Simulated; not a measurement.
**Geometry relaxation, with input and output: AlNH4O2 (charge +1)**

AlNH4O2, charge +1, multiplicity 2, computed with B3LYP/def2-SVP, UKS.

The geometry comes from this level: PBE0-D4/def2-TZVP. Figures and captions count atoms from 1; the log counts them from 0 in places.

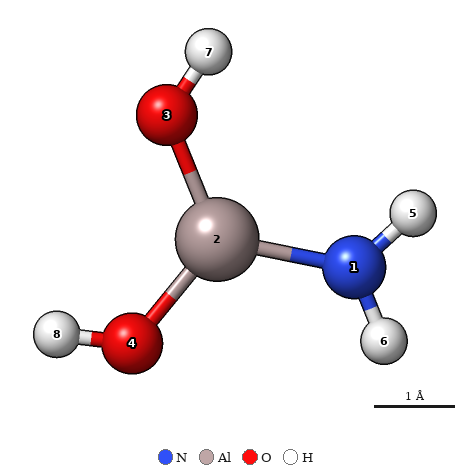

*The structure as given in the input (ball-and-stick view, seen on its broad side; atoms are numbered from 1 in the order of the input). Sticks mark near contacts.*

Bond lengths as drawn: Al–N 1.76 Å, Al–O 1.69 Å, H–N 1.01 Å and H–O 0.95 to 0.96 Å.

**Input file**
```yaml
crystal:
  periodic: [false, false, false]
  atoms:
    - {symbol: N, position_ang: [-0.453400, 1.370900, 0.159000]}
    - {symbol: Al, position_ang: [0.021900, -0.314300, -0.015200]}
    - {symbol: O, position_ang: [1.569400, -0.806100, -0.500900]}
    - {symbol: O, position_ang: [-1.140100, -1.496100, 0.324200]}
    - {symbol: H, position_ang: [0.132800, 2.170000, -0.009000]}
    - {symbol: H, position_ang: [-1.372600, 1.662000, 0.447700]}
    - {symbol: H, position_ang: [2.287000, -0.213800, -0.712700]}
    - {symbol: H, position_ang: [-0.952800, -2.429800, 0.251200]}
basis:
  gaussian:
    orbitals: def2-SVP
hamiltonian:
  xc: {name: B3LYP}
magnetization:
  spin_polarized: true
  initial_magnetization: 1
total_charge: 1
relax: {}
```

Launched with:
```bash
dft run molecule.yaml --threads 1 --pin off --max-ram 3480MiB --events-out events.jsonl --progress --plain --runs-dir runs
```

**What the program printed**
```
The last accepted step is kept in runs//last_step.txt (removed where the run ends without a failure and the disk answers)
Functional definition: B3LYP
  name "B3LYP"
  parameter a0 = 0.2
  parameter ax = 0.72
  parameter ac = 0.81
  exchange = (1 - a0 - ax)*slater_x + ax*b88_x + a0*exact_x
  correlation = (1 - ac)*vwn_rpa_c + ac*lyp_c
818 factors; integrals over basis functions are off by at most 4.1e-4 eV
mean field evaluation 1: about -12211.8090 eV, gradient 7.9e1 eV
mean field evaluation 2: about -12097.3710 eV, gradient 1.6e2 eV
mean field evaluation 4: about -12233.9818 eV, gradient 1.2e1 eV
mean field evaluation 8: about -12234.5688 eV, gradient 3.7e-1 eV
mean field evaluation 16: about -12234.5805 eV, gradient 7.7e-4 eV
mean field evaluation 32: about -12234.3849 eV, gradient 1.6e0 eV
mean field -12234.58047537 eV, -449.6125395733 hartree, gradient 3.5e-5 eV, S^2 0.757691; 5 other end points of the search recorded, 0 dependent functions left out
the calculation of the forces begins
reference -12234.58069744 eV, -449.6125477342 hartree; 20, 19 occupied and 60, 61 virtual orbitals, 818 factors
relax step   1: F+E_penalty+E_count = -12234.58047537 eV  Δ(F+E_penalty+E_count) = +0.000e0 eV  max|allowed force component| = 3.335e0 eV/Å  Δτ_max = 0.0000 Å  (102 SCF iters, accepted)
these checks for a lower state are left out or cut short: starts, cluster_reference, orbital_swaps, neighbouring_geometries, increment
818 factors; integrals over basis functions are off by at most 4.7e-4 eV
mean field -12234.80000152 eV, -449.6206070105 hartree, gradient 4.5e-5 eV, S^2 0.756731; 0 other end points of the search recorded, 0 dependent functions left out
[... from here on the field's lines of each further geometry are left out, up to the last ...]
relax step   2: F+E_penalty+E_count = -12234.80000152 eV  Δ(F+E_penalty+E_count) = -2.195e-1 eV  max|allowed force component| = 2.479e0 eV/Å  Δτ_max = 0.0667 Å  (41 SCF iters, accepted)
relax step   3: F+E_penalty+E_count = -12235.02164966 eV  Δ(F+E_penalty+E_count) = -2.216e-1 eV  max|allowed force component| = 1.147e0 eV/Å  Δτ_max = 0.1950 Å  (40 SCF iters, accepted)
relax step   4: F+E_penalty+E_count = -12235.03143482 eV  Δ(F+E_penalty+E_count) = -9.785e-3 eV  max|allowed force component| = 1.069e0 eV/Å  Δτ_max = 0.2000 Å  (39 SCF iters, accepted)
relax step   5: F+E_penalty+E_count = -12235.10222073 eV  Δ(F+E_penalty+E_count) = -7.079e-2 eV  max|allowed force component| = 7.348e-1 eV/Å  Δτ_max = 0.1158 Å  (34 SCF iters, accepted)
relax step   6: F+E_penalty+E_count = -12235.11640462 eV  Δ(F+E_penalty+E_count) = -1.418e-2 eV  max|allowed force component| = 1.018e0 eV/Å  Δτ_max = 0.2000 Å  (35 SCF iters, accepted)
relax step   7: F+E_penalty+E_count = -12235.19731883 eV  Δ(F+E_penalty+E_count) = -8.091e-2 eV  max|allowed force component| = 5.051e-1 eV/Å  Δτ_max = 0.1999 Å  (38 SCF iters, accepted)
relax step   8: F+E_penalty+E_count = -12235.25052305 eV  Δ(F+E_penalty+E_count) = -5.320e-2 eV  max|allowed force component| = 1.195e-1 eV/Å  Δτ_max = 0.1631 Å  (33 SCF iters, accepted)
relax step   9: F+E_penalty+E_count = -12235.25316708 eV  Δ(F+E_penalty+E_count) = -2.644e-3 eV  max|allowed force component| = 7.245e-2 eV/Å  Δτ_max = 0.0395 Å  (32 SCF iters, accepted)
relax step  10: F+E_penalty+E_count = -12235.25374588 eV  Δ(F+E_penalty+E_count) = -5.788e-4 eV  max|allowed force component| = 1.146e-2 eV/Å  Δτ_max = 0.0235 Å  (28 SCF iters, accepted)
relax step  11: F+E_penalty+E_count = -12235.25381241 eV  Δ(F+E_penalty+E_count) = -6.654e-5 eV  max|allowed force component| = 2.931e-2 eV/Å  Δτ_max = 0.0146 Å  (27 SCF iters, accepted)
relax step  12: F+E_penalty+E_count = -12235.25384765 eV  Δ(F+E_penalty+E_count) = -3.524e-5 eV  max|allowed force component| = 1.523e-2 eV/Å  Δτ_max = 0.0151 Å  (27 SCF iters, accepted)
relax step  13: F+E_penalty+E_count = -12235.25384410 eV  Δ(F+E_penalty+E_count) = +3.548e-6 eV  max|allowed force component| = 1.137e-2 eV/Å  Δτ_max = 0.0028 Å  (27 SCF iters, rejected (line search))
the calculation of the forces begins
reference -12235.25408695 eV, -449.6372943424 hartree; 20, 19 occupied and 60, 61 virtual orbitals, 818 factors
relax step  14: F+E_penalty+E_count = -12235.25386440 eV  Δ(F+E_penalty+E_count) = -1.675e-5 eV  max|allowed force component| = 2.954e-3 eV/Å  Δτ_max = 0.0014 Å  (23 SCF iters, accepted)
```

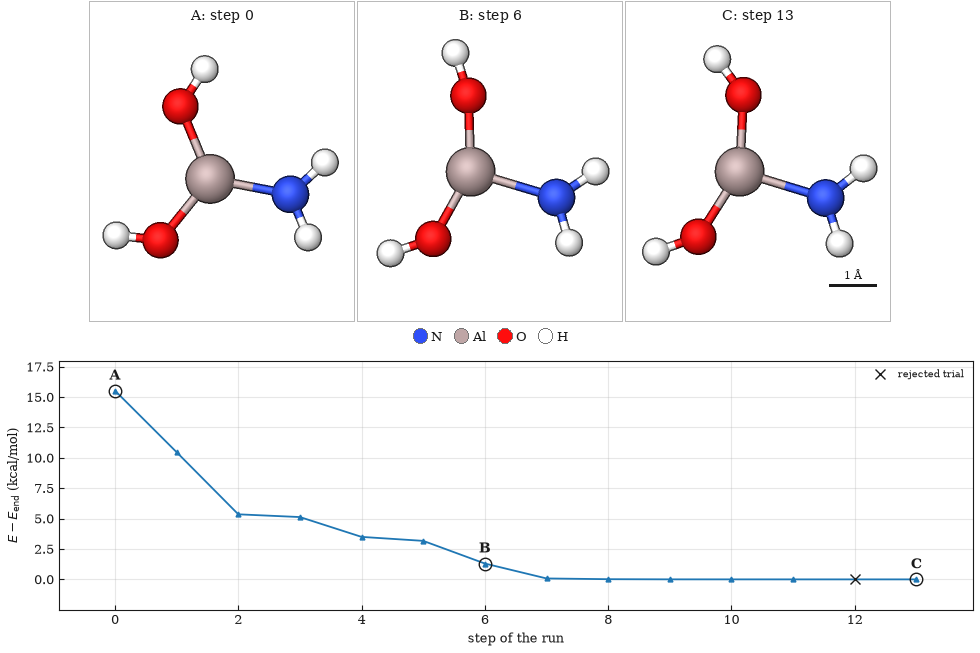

*Frames of the relaxation (ball-and-stick view, seen at a tilt) above the curves, on which the letters mark them (the first geometry is step 0 here and step 1 in the log).*

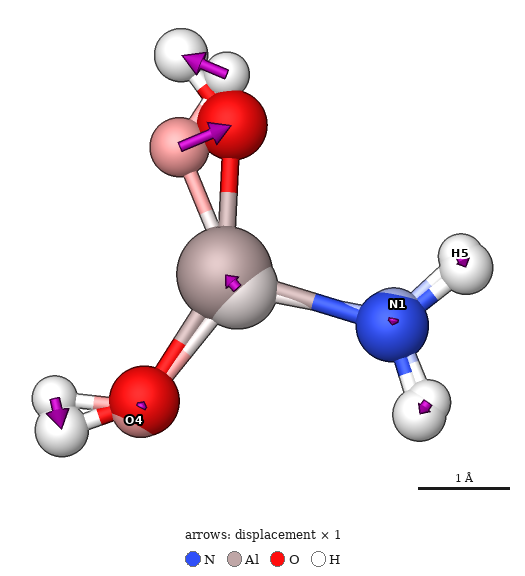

*Start (faint) and end (solid) with the displacements as pink arrows, at true length (ball-and-stick view, seen at a tilt). The two geometries are laid on each other by the best rigid fit.*

The largest move after the best rigid fit is that of O3, 0.63 Å. Largest moves by element: O 0.63 Å, H 0.55 Å, Al 0.21 Å, N 0.08 Å. Among the contacts that change: N1–Al2 1.760 → 1.938 Å, Al2–O3 1.695 → 1.654 Å, N1–H5 1.005 → 1.032 Å, O3–H7 0.954 → 0.962 Å. Among the angles that change: O3–Al2–O4 118.8° → 150.4°, Al2–O4–H8 122.2° → 141.5°, N1–Al2–O3 123.6° → 104.8°. After 13 geometry steps the energy has fallen by 15.5 kcal/mol. The largest force component goes from 3.3 to 0.003 eV/Å. The line search rejected the trial step at point 12 (counted from 0) and went back. (Atoms are counted from 1 in the order of the input.)

```
818 factors; integrals over basis functions are off by at most 5.0e-4 eV
mean field -12235.25386440 eV, -449.6372861636 hartree, gradient 6.1e-5 eV, S^2 0.753813; 1 other end points of the search recorded, 0 dependent functions left out
the calculation of the forces begins
reference -12235.25408695 eV, -449.6372943424 hartree; 20, 19 occupied and 60, 61 virtual orbitals, 818 factors
Total energy: -12235.25408695 eV, -449.6372943424 hartree
Atom 0 at    -0.532436     1.345013     0.182125 Å, force     0.000998     0.001882     0.000271 eV/Å
Atom 1 at     0.184984    -0.438210    -0.067406 Å, force    -0.001192    -0.000084     0.000554 eV/Å
Atom 2 at     1.750557    -0.200721    -0.544754 Å, force     0.002797    -0.002630    -0.000747 eV/Å
Atom 3 at    -1.067453    -1.453336     0.301317 Å, force     0.000376     0.000665    -0.000633 eV/Å
Atom 4 at     0.001417     2.215754     0.033845 Å, force    -0.001778    -0.002423     0.000134 eV/Å
Atom 5 at    -1.498738     1.549784     0.481149 Å, force     0.001250    -0.000208    -0.000457 eV/Å
Atom 6 at     2.541670    -0.687229    -0.795758 Å, force    -0.002954     0.002404     0.000795 eV/Å
Atom 7 at    -1.287802    -2.388255     0.353781 Å, force     0.000503     0.000394     0.000083 eV/Å
Dipole moment:    -0.170844     0.423365     0.059338 e Å
```

**Trajectory as extended XYZ (Å, eV, eV/Å), 14 frames, from step=1 to step=14**
```
8
Properties=species:S:1:pos:R:3:forces:R:3 step=1 energy=-12234.58048
N    -0.4534    1.3709    0.1590   -0.4861   1.0873   0.1679
Al    0.0219   -0.3143   -0.0152    1.2863  -3.3350  -0.4516
O     1.5694   -0.8061   -0.5009   -0.7534   0.4623   0.2401
O    -1.1401   -1.4961    0.3242   -0.3216   1.1178   0.1176
H     0.1328    2.1700   -0.0090    0.5998   0.9435  -0.1699
H    -1.3726    1.6620    0.4477   -1.0347   0.4053   0.3261
H     2.2870   -0.2138   -0.7127    0.7410   0.1279  -0.2267
H    -0.9528   -2.4298    0.2512   -0.0314  -0.8091  -0.0035
8
Properties=species:S:1:pos:R:3:forces:R:3 step=2 energy=-12234.80000
N    -0.4645    1.3746    0.1625   -0.4766   1.0893   0.1648
Al    0.0567   -0.3500   -0.0265    0.9581  -2.4787  -0.3361
O     1.6124   -0.8028   -0.5141   -0.4883   0.7538   0.1631
O    -1.1519   -1.4823    0.3281    0.0498   0.5259  -0.0068
H     0.1153    2.2025   -0.0031    0.1239   0.2643  -0.0339
H    -1.4058    1.6556    0.4578   -0.2713   0.1040   0.0855
H     2.3459   -0.2157   -0.7309    0.2489  -0.1962  -0.0800
H    -1.0160   -2.4392    0.2705   -0.1445  -0.0623   0.0435
8
Properties=species:S:1:pos:R:3:forces:R:3 step=3 energy=-12235.02165
N    -0.4940    1.3634    0.1714   -0.1183   0.5472   0.0456
Al    0.1655   -0.4380   -0.0615   -0.1297  -0.9043   0.0252
O     1.7308   -0.7826   -0.5503   -0.2189   0.7285   0.0795
O    -1.1714   -1.4076    0.3354    0.5586  -0.5986  -0.1824
H     0.0329    2.2511    0.0232   -0.2250  -0.3672   0.0634
H    -1.4680    1.5830    0.4757    0.3564  -0.1797  -0.1130
H     2.4944   -0.2281   -0.7770   -0.1762  -0.3725   0.0483
H    -1.1980   -2.3985    0.3273   -0.0470   1.1465   0.0334
8
Properties=species:S:1:pos:R:3:forces:R:3 step=4 energy=-12235.03144
N    -0.3926    1.3530    0.1892   -1.0693  -0.2846   0.0241
Al    0.1751   -0.5147   -0.0291    0.9103   0.6278  -0.2197
O     1.7264   -0.6752   -0.5543    0.2448   0.1567  -0.0740
O    -1.1688   -1.3825    0.3507   -0.5044  -0.8100   0.1106
H    -0.0238    2.3053    0.0173    0.1341  -0.2821   0.0749
H    -1.4118    1.3980    0.4245    0.4545   0.2950  -0.0129
H     2.5287   -0.1983   -0.7987   -0.1517  -0.2575   0.0484
H    -1.3410   -2.3428    0.3447   -0.0182   0.5547   0.0485
8
Properties=species:S:1:pos:R:3:forces:R:3 step=5 energy=-12235.10222
N    -0.4871    1.3207    0.1419   -0.5436   0.5382   0.3972
Al    0.2037   -0.4982   -0.0811    0.2736   0.2493  -0.1385
O     1.7721   -0.6993   -0.5538   -0.0255   0.2727   0.0148
O    -1.1585   -1.3524    0.3243   -0.1867  -0.6741   0.0628
H    -0.0167    2.2473    0.0420   -0.1641  -0.4731  -0.0354
H    -1.4703    1.4681    0.4957    0.7348  -0.1648  -0.3289
H     2.5793   -0.2335   -0.7996   -0.0899  -0.2109   0.0269
H    -1.3304   -2.3099    0.3748    0.0014   0.4628   0.0012
8
Properties=species:S:1:pos:R:3:forces:R:3 step=6 energy=-12235.11641
N    -0.5180    1.3360    0.1875    0.0324  -0.2245  -0.4225
Al    0.1432   -0.4659   -0.2116   -0.0441  -0.0758   0.6337
O     1.7450   -0.5074   -0.5045    1.0180   0.3059  -0.5658
O    -1.1222   -1.4200    0.2849    0.0419   0.3936  -0.1574
H     0.0156    2.2159    0.1264    0.0368   0.0132   0.0952
H    -1.5021    1.5201    0.4270   -0.1003   0.0302   0.1259
H     2.6554   -0.3981   -0.8381   -0.9622  -0.2226   0.3380
H    -1.3248   -2.3379    0.4725   -0.0226  -0.2201  -0.0471
8
Properties=species:S:1:pos:R:3:forces:R:3 step=7 energy=-12235.19732
N    -0.5363    1.3256    0.1353    0.0692   0.0902   0.4723
Al    0.2048   -0.4637   -0.0214    0.0754   0.1470  -0.3887
O     1.7322   -0.3507   -0.5907    0.5051   0.0425  -0.0380
O    -1.1087   -1.3971    0.3460   -0.1445  -0.3148   0.0799
H     0.0144    2.1969    0.2123   -0.0486  -0.0414  -0.1711
H    -1.5331    1.5133    0.3363    0.0324  -0.0377  -0.1539
H     2.6374   -0.5431   -0.8678   -0.4963  -0.0087   0.1543
H    -1.3186   -2.3383    0.3943    0.0073   0.1230   0.0452
8
Properties=species:S:1:pos:R:3:forces:R:3 step=8 energy=-12235.25052
N    -0.5265    1.3281    0.1791   -0.0298   0.0724   0.0147
Al    0.1927   -0.4521   -0.0710    0.0029   0.0054  -0.0006
O     1.7558   -0.1930   -0.5563   -0.0738  -0.0799   0.0259
O    -1.0824   -1.4400    0.3150    0.1195   0.0045  -0.0412
H     0.0219    2.2004    0.1213    0.0142  -0.0125  -0.0137
H    -1.5155    1.5317    0.3929    0.0017  -0.0174   0.0044
H     2.5532   -0.6593   -0.8277   -0.0448   0.0084   0.0142
H    -1.3070   -2.3730    0.3910    0.0102   0.0191  -0.0039
8
Properties=species:S:1:pos:R:3:forces:R:3 step=9 energy=-12235.25317
N    -0.5331    1.3451    0.1821   -0.0012  -0.0019   0.0015
Al    0.1850   -0.4321   -0.0679    0.0347  -0.0725  -0.0096
O     1.7507   -0.2084   -0.5469    0.0242   0.0196  -0.0116
O    -1.0638   -1.4498    0.3026   -0.0323  -0.0148   0.0113
H     0.0117    2.2155    0.0864    0.0004   0.0301  -0.0033
H    -1.5143    1.5438    0.4305   -0.0167   0.0222   0.0081
H     2.5404   -0.6877   -0.8154   -0.0166   0.0030   0.0092
H    -1.2844   -2.3836    0.3730    0.0075   0.0142  -0.0056
8
Properties=species:S:1:pos:R:3:forces:R:3 step=10 energy=-12235.25375
N    -0.5319    1.3436    0.1819   -0.0036   0.0074   0.0015
Al    0.1862   -0.4376   -0.0680    0.0046  -0.0081  -0.0016
O     1.7513   -0.2016   -0.5467    0.0079  -0.0031  -0.0031
O    -1.0679   -1.4499    0.3026   -0.0037  -0.0115   0.0027
H     0.0079    2.2151    0.0632   -0.0045   0.0022  -0.0013
H    -1.5073    1.5448    0.4525    0.0010   0.0080   0.0021
H     2.5403   -0.6870   -0.8062   -0.0018   0.0018   0.0020
H    -1.2863   -2.3847    0.3650    0.0001   0.0033  -0.0022
8
Properties=species:S:1:pos:R:3:forces:R:3 step=11 energy=-12235.25381
N    -0.5325    1.3439    0.1821    0.0060   0.0177  -0.0001
Al    0.1862   -0.4381   -0.0676    0.0029  -0.0118  -0.0008
O     1.7516   -0.2024   -0.5464   -0.0259   0.0109   0.0084
O    -1.0671   -1.4519    0.3032    0.0114   0.0293  -0.0052
H     0.0035    2.2159    0.0493    0.0030  -0.0062  -0.0029
H    -1.5032    1.5478    0.4662   -0.0090  -0.0046   0.0036
H     2.5423   -0.6865   -0.8014    0.0154  -0.0110  -0.0047
H    -1.2885   -2.3859    0.3588   -0.0038  -0.0244   0.0016
8
Properties=species:S:1:pos:R:3:forces:R:3 step=12 energy=-12235.25385
N    -0.5327    1.3452    0.1819    0.0048   0.0106   0.0010
Al    0.1851   -0.4381   -0.0678   -0.0060  -0.0009   0.0030
O     1.7508   -0.1996   -0.5454    0.0141  -0.0127  -0.0042
O    -1.0666   -1.4539    0.3019    0.0030   0.0039  -0.0034
H     0.0018    2.2161    0.0347   -0.0094  -0.0128   0.0013
H    -1.4992    1.5500    0.4806    0.0067  -0.0009  -0.0026
H     2.5411   -0.6885   -0.7954   -0.0152   0.0117   0.0042
H    -1.2881   -2.3885    0.3537    0.0020   0.0013   0.0006
8
Properties=species:S:1:pos:R:3:forces:R:3 step=13 energy=-12235.25384 accepted=F
N    -0.5316    1.3449    0.1840   -0.0082  -0.0008  -0.0101
Al    0.1854   -0.4388   -0.0660   -0.0002   0.0077   0.0019
O     1.7503   -0.2012   -0.5448   -0.0063   0.0051   0.0036
O    -1.0676   -1.4533    0.3020   -0.0048  -0.0114   0.0010
H     0.0014    2.2157    0.0327   -0.0015  -0.0032   0.0051
H    -1.4990    1.5497    0.4800    0.0099  -0.0005   0.0021
H     2.5419   -0.6860   -0.7964    0.0089  -0.0058  -0.0035
H    -1.2886   -2.3883    0.3529    0.0023   0.0087   0.0000
8
Properties=species:S:1:pos:R:3:forces:R:3 step=14 energy=-12235.25386
N    -0.5324    1.3450    0.1821    0.0010   0.0019   0.0003
Al    0.1850   -0.4382   -0.0674   -0.0012  -0.0001   0.0006
O     1.7506   -0.2007   -0.5448    0.0028  -0.0026  -0.0007
O    -1.0675   -1.4533    0.3013    0.0004   0.0007  -0.0006
H     0.0014    2.2158    0.0338   -0.0018  -0.0024   0.0001
H    -1.4987    1.5498    0.4811    0.0013  -0.0002  -0.0005
H     2.5417   -0.6872   -0.7958   -0.0030   0.0024   0.0008
H    -1.2878   -2.3883    0.3538    0.0005   0.0004   0.0001
```

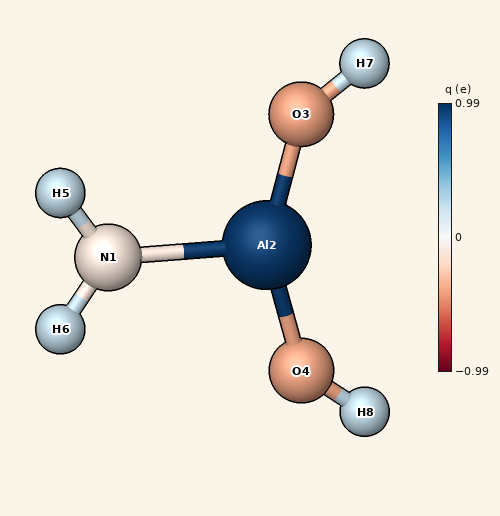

*Mulliken charges, as the colour of each atom (ball-and-stick view, seen at an oblique angle; atoms are numbered from 1 in the order of the input).*

By element: N −0.10, Al +0.95, O −0.39 and H +0.23 e.

**Key numbers**

| quantity | value |
| --- | --- |
| outcome | converged |
| total energy | −449.637294 hartree |
| basis functions | 80 |
| largest force | 0.004 eV/Å |
| ⟨S²⟩ | 0.754 |
| SCF solution under orbital rotations | stable |
| hardware | 1 thread of Arm Neoverse V1, 24 GiB of memory available, shared host |
| wall time | 68 s |
| peak memory | 0.2 GiB |
